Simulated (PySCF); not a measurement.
Geometry relaxation of CH4Al2F5N

The run: geometry relaxation of CH4Al2F5N, SMILES C[NH][Al-]1([F])[F+][Al-]([F])([F])[F+]1. Method and program: PBE0-D3(BJ)/def2-SVP geometry optimisation, gas phase (PySCF 2.14.0).

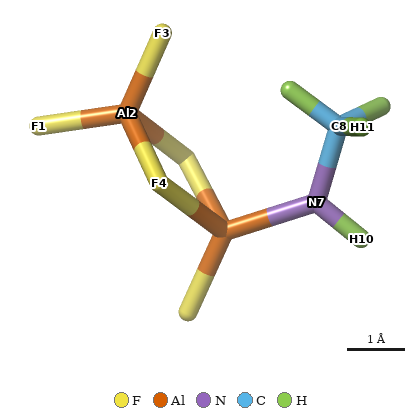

**Figure 1.** The input geometry (stick view, seen at a tilt; atoms are numbered from 1 in the order of the input). Sticks mark near contacts. Bond lengths as drawn: Al–F 1.62 to 1.86 Å, Al–N 1.77 Å, C–H 1.08 Å, C–N 1.47 Å and H–N 1.02 Å.

Summary

```csv
quantity,value
outcome,converged
total energy,−1078.393525 hartree
dipole moment,2.59 D
point group,Cs
hardware,"1 CPU thread, shared host"
wall time,2.5 min
peak memory,0.78 GiB
```

Input file
```
{"job": {"xc": "PBE0", "basis": "def2-SVP", "d3": "d3bj", "grid": 2, "kind": "geom", "shake": 0.01}, "charge": 0, "multiplicity": 1}
F      0.715877    -1.925860    -3.082878
Al     0.883324    -1.019434    -1.737600
F      2.300509    -0.474823    -1.186609
F     -0.306759     0.258166    -1.687064
Al    -1.322969    -0.366336    -0.257521
F     -2.740931    -0.932213    -0.820395
N     -0.863948     0.613079     1.148722
C      0.494790     1.065431     1.484155
F     -0.070267    -1.698650    -0.399202
H     -1.548416     0.944018     1.834456
H      0.533707     2.147967     1.509436
H      1.179699     0.681697     0.744352
H      0.755593     0.689586     2.457550
```

The first line tells a small driver script what to run in PySCF; the rest is the geometry in Å.

Launched with:
```bash
OMP_NUM_THREADS=1 python <driver script> task.json out
```

The program's output
```
step   0  E = -1078.38673588  max force = 0.034588
step   1  E = -1078.39312788  max force = 0.004852
step   2  E = -1078.39340951  max force = 0.002910
step   3  E = -1078.39350792  max force = 0.001449
step   4  E = -1078.39351894  max force = 0.000857
step   5  E = -1078.39352371  max force = 0.000673
step   6  E = -1078.39352123  max force = 0.000777
step   7  E = -1078.39352326  max force = 0.000499
step   8  E = -1078.39352456  max force = 0.000227
optimisation converged
```

Trajectory as extended XYZ (Å, eV, eV/Å), 9 frames, from step=0 to step=8
```
13
Properties=species:S:1:pos:R:3:forces:R:3 step=0 energy=-29344.39775
F     0.7159   -1.9259   -3.0829    0.0089  -0.3427  -0.4956
Al    0.8833   -1.0194   -1.7376   -0.2260  -0.6402  -0.4385
F     2.3005   -0.4748   -1.1866    1.1373   0.4169   0.4386
F    -0.3068    0.2582   -1.6871   -0.6545   0.3813   0.0667
Al   -1.3230   -0.3663   -0.2575    1.1074   0.8213   0.9123
F    -2.7409   -0.9322   -0.8204   -0.7521  -0.1986  -0.1924
N    -0.8639    0.6131    1.1487   -0.4985   0.0586   0.0262
C     0.4948    1.0654    1.4842   -1.7786  -0.4186  -0.4183
F    -0.0703   -1.6986   -0.3992   -0.1440  -0.1713   0.0672
H    -1.5484    0.9440    1.8345    0.2447  -0.1840  -0.3595
H     0.5337    2.1480    1.5094    0.2846   0.6647  -0.0843
H     1.1797    0.6817    0.7443    0.6931  -0.0827  -0.3265
H     0.7556    0.6896    2.4575    0.5777  -0.3047   0.8040
13
Properties=species:S:1:pos:R:3:forces:R:3 step=1 energy=-29344.57168
F     0.8055   -2.0290   -3.2110    0.0208   0.0759   0.1121
Al    0.9376   -1.1143   -1.8463   -0.1527   0.1823   0.2320
F     2.3635   -0.5153   -1.2544   -0.1404  -0.0985  -0.1298
F    -0.3120    0.1941   -1.7263    0.1559   0.0571  -0.2495
Al   -1.2512   -0.3378   -0.2467    0.0543  -0.2397  -0.1470
F    -2.7380   -0.8762   -0.7407    0.0528   0.0271   0.0524
N    -0.9004    0.6396    1.1588    0.0330  -0.0084  -0.0199
C     0.4087    1.1085    1.5574    0.1119   0.0440   0.0342
F    -0.0340   -1.7254   -0.4598   -0.0016  -0.0895   0.0106
H    -1.6354    0.9299    1.7898   -0.0770   0.0389   0.0701
H     0.4760    2.2125    1.5802    0.0096  -0.0393   0.0004
H     1.1832    0.7606    0.8515   -0.0706   0.0331   0.0501
H     0.7064    0.7363    2.5549    0.0039   0.0168  -0.0158
13
Properties=species:S:1:pos:R:3:forces:R:3 step=2 energy=-29344.57935
F     0.7859   -2.0437   -3.2198   -0.0079   0.0037   0.0187
Al    0.9240   -1.1276   -1.8602   -0.0984   0.1497   0.1469
F     2.3595   -0.5406   -1.2920   -0.0462  -0.0363  -0.0436
F    -0.3102    0.1896   -1.7507    0.0828  -0.0264  -0.0968
Al   -1.2406   -0.3438   -0.2564    0.1273  -0.0860  -0.0195
F    -2.7322   -0.8772   -0.7355    0.0094   0.0159   0.0319
N    -0.8838    0.6379    1.1511   -0.0036   0.0265   0.0433
C     0.4111    1.1258    1.5808    0.0337  -0.0164  -0.0297
F    -0.0355   -1.7392   -0.4686   -0.0269  -0.0096  -0.0142
H    -1.6285    0.9242    1.7768   -0.0409  -0.0131  -0.0215
H     0.4633    2.2294    1.6078   -0.0109  -0.0045  -0.0039
H     1.2027    0.7923    0.8911   -0.0057  -0.0011  -0.0069
H     0.6943    0.7563    2.5830   -0.0127  -0.0024  -0.0048
13
Properties=species:S:1:pos:R:3:forces:R:3 step=3 energy=-29344.58203
F     0.7807   -2.0407   -3.2070   -0.0219  -0.0333  -0.0273
Al    0.9166   -1.1231   -1.8501   -0.0349   0.0745   0.0208
F     2.3550   -0.5420   -1.2923    0.0352   0.0111   0.0198
F    -0.3090    0.1945   -1.7543    0.0180  -0.0563   0.0139
Al   -1.2359   -0.3442   -0.2530    0.0538  -0.0196   0.0141
F    -2.7294   -0.8759   -0.7237   -0.0221  -0.0012   0.0020
N    -0.8850    0.6403    1.1542   -0.0260  -0.0058  -0.0037
C     0.4155    1.1233    1.5723   -0.0423   0.0030   0.0209
F    -0.0379   -1.7409   -0.4613   -0.0330   0.0309  -0.0131
H    -1.6334    0.9267    1.7772    0.0416  -0.0075  -0.0338
H     0.4714    2.2262    1.5955    0.0045   0.0125   0.0001
H     1.1984    0.7843    0.8767    0.0201  -0.0076  -0.0162
H     0.7029    0.7548    2.5732    0.0069  -0.0008   0.0025
13
Properties=species:S:1:pos:R:3:forces:R:3 step=4 energy=-29344.58232
F     0.7710   -2.0452   -3.2084   -0.0144  -0.0187  -0.0101
Al    0.9130   -1.1254   -1.8527    0.0012   0.0441  -0.0093
F     2.3534   -0.5462   -1.2970    0.0194   0.0053   0.0126
F    -0.3105    0.1910   -1.7557    0.0044  -0.0293   0.0070
Al   -1.2337   -0.3463   -0.2520    0.0268  -0.0213   0.0017
F    -2.7301   -0.8755   -0.7173   -0.0157   0.0019   0.0047
N    -0.8798    0.6402    1.1519    0.0071   0.0033   0.0024
C     0.4174    1.1271    1.5744   -0.0113  -0.0045  -0.0024
F    -0.0396   -1.7430   -0.4631   -0.0254   0.0125   0.0007
H    -1.6288    0.9269    1.7723   -0.0034   0.0040  -0.0034
H     0.4708    2.2304    1.5967    0.0013   0.0032  -0.0008
H     1.2042    0.7891    0.8817    0.0060  -0.0005  -0.0033
H     0.7025    0.7602    2.5768    0.0039   0.0002   0.0002
13
Properties=species:S:1:pos:R:3:forces:R:3 step=5 energy=-29344.58245
F     0.7570   -2.0507   -3.2079   -0.0023   0.0014   0.0105
Al    0.9073   -1.1271   -1.8545    0.0346   0.0048  -0.0309
F     2.3500   -0.5495   -1.3005   -0.0060  -0.0044  -0.0012
F    -0.3151    0.1865   -1.7553   -0.0083   0.0060  -0.0053
Al   -1.2328   -0.3488   -0.2477   -0.0128  -0.0155   0.0000
F    -2.7339   -0.8743   -0.7042   -0.0031   0.0054   0.0074
N    -0.8743    0.6417    1.1515    0.0152   0.0038   0.0047
C     0.4228    1.1299    1.5722    0.0102  -0.0037  -0.0087
F    -0.0432   -1.7452   -0.4633   -0.0103  -0.0076   0.0136
H    -1.6230    0.9315    1.7704   -0.0129   0.0080   0.0079
H     0.4764    2.2335    1.5912    0.0000  -0.0026  -0.0009
H     1.2100    0.7899    0.8802   -0.0056   0.0033   0.0039
H     0.7087    0.7660    2.5755    0.0012   0.0011  -0.0011
13
Properties=species:S:1:pos:R:3:forces:R:3 step=6 energy=-29344.58239
F     0.7402   -2.0574   -3.2067    0.0060   0.0118   0.0165
Al    0.8990   -1.1294   -1.8568    0.0400  -0.0222  -0.0294
F     2.3442   -0.5532   -1.3065   -0.0194  -0.0080  -0.0090
F    -0.3232    0.1820   -1.7547   -0.0143   0.0242  -0.0110
Al   -1.2339   -0.3505   -0.2414   -0.0337  -0.0049   0.0032
F    -2.7403   -0.8716   -0.6862    0.0057   0.0068   0.0079
N    -0.8675    0.6445    1.1526    0.0116  -0.0002   0.0032
C     0.4313    1.1320    1.5679    0.0190  -0.0019  -0.0076
F    -0.0483   -1.7471   -0.4618    0.0041  -0.0146   0.0141
H    -1.6144    0.9389    1.7716   -0.0115   0.0078   0.0100
H     0.4869    2.2356    1.5828    0.0000  -0.0041  -0.0010
H     1.2162    0.7882    0.8750   -0.0078   0.0039   0.0049
H     0.7197    0.7714    2.5718    0.0002   0.0014  -0.0017
13
Properties=species:S:1:pos:R:3:forces:R:3 step=7 energy=-29344.58244
F     0.7363   -2.0588   -3.2062    0.0052   0.0082   0.0100
Al    0.8965   -1.1299   -1.8573    0.0239  -0.0179  -0.0146
F     2.3420   -0.5537   -1.3082   -0.0150  -0.0058  -0.0075
F    -0.3262    0.1815   -1.7543   -0.0112   0.0168  -0.0092
Al   -1.2353   -0.3502   -0.2393   -0.0256  -0.0009   0.0063
F    -2.7431   -0.8700   -0.6808    0.0047   0.0056   0.0064
N    -0.8660    0.6456    1.1538    0.0048  -0.0022   0.0023
C     0.4344    1.1316    1.5658    0.0126  -0.0005  -0.0027
F    -0.0501   -1.7471   -0.4605    0.0062  -0.0091   0.0057
H    -1.6116    0.9414    1.7739   -0.0027   0.0051   0.0041
H     0.4914    2.2351    1.5796    0.0007  -0.0024  -0.0009
H     1.2172    0.7864    0.8715   -0.0040   0.0020   0.0018
H     0.7245    0.7715    2.5693    0.0007   0.0012  -0.0016
13
Properties=species:S:1:pos:R:3:forces:R:3 step=8 energy=-29344.58248
F     0.7340   -2.0594   -3.2058    0.0019   0.0010   0.0000
Al    0.8942   -1.1304   -1.8575    0.0046  -0.0085  -0.0016
F     2.3398   -0.5544   -1.3098   -0.0041  -0.0007  -0.0023
F    -0.3288    0.1817   -1.7539   -0.0069   0.0031  -0.0044
Al   -1.2368   -0.3497   -0.2376   -0.0116   0.0032   0.0080
F    -2.7455   -0.8684   -0.6767    0.0001   0.0030   0.0040
N    -0.8649    0.6464    1.1548    0.0011  -0.0033   0.0016
C     0.4370    1.1311    1.5640    0.0039  -0.0006   0.0005
F    -0.0515   -1.7471   -0.4593    0.0043  -0.0013  -0.0023
H    -1.6092    0.9433    1.7762    0.0030   0.0030  -0.0004
H     0.4952    2.2344    1.5773    0.0013   0.0003  -0.0008
H     1.2179    0.7847    0.8685    0.0005   0.0001  -0.0016
H     0.7285    0.7711    2.5672    0.0017   0.0007  -0.0007
```

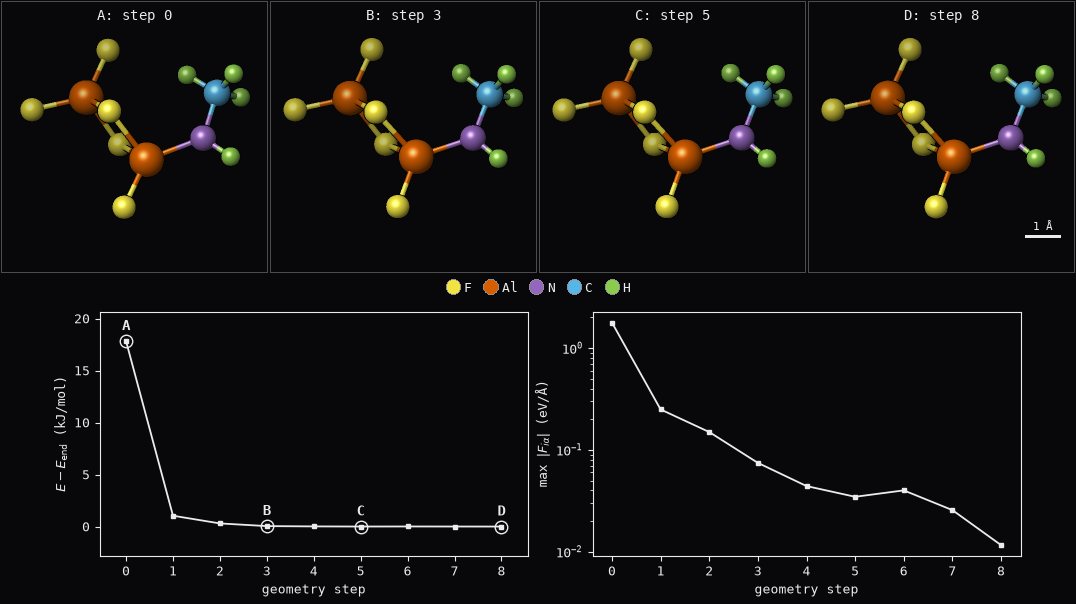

**Figure 2.** Frames of the relaxation (ball-and-stick view, seen at a tilt) above the curves, on which the letters mark them (steps are counted from 0).

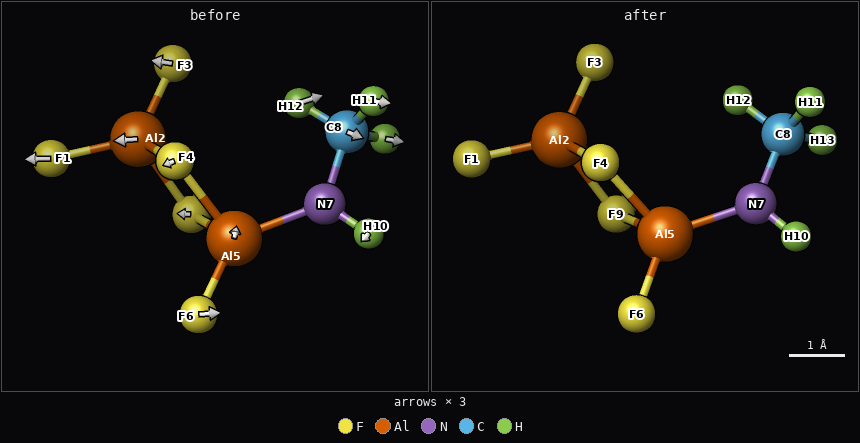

**Figure 3.** Before (left) and after (right) the relaxation, at one scale (ball-and-stick view, seen at a tilt). The white arrows give the displacements, magnified 3 times. Over 8 geometry steps the energy falls by 17.8 kJ/mol. Largest force component: 1.8 eV/Å at the start, 0.012 eV/Å at the end. F1 moves most after the best rigid fit: 0.18 Å. Largest moves by element: F 0.18 Å, H 0.17 Å, Al 0.16 Å, C 0.12 Å, N 0.02 Å. Distances before and after: Al2–F4 1.747 → 1.797 Å, Al2–F3 1.615 → 1.650 Å, Al5–F6 1.627 → 1.655 Å, N7–C8 1.471 → 1.448 Å. Among the angles that change: F6–Al5–N7 133.8° → 125.6°, N7–Al5–F9 106.6° → 112.9°, F4–Al5–N7 106.4° → 112.6°. (Atoms are counted from 1 in the order of the input.)

Hardware used: one thread of Arm Neoverse V1. The machine was shared with other jobs.
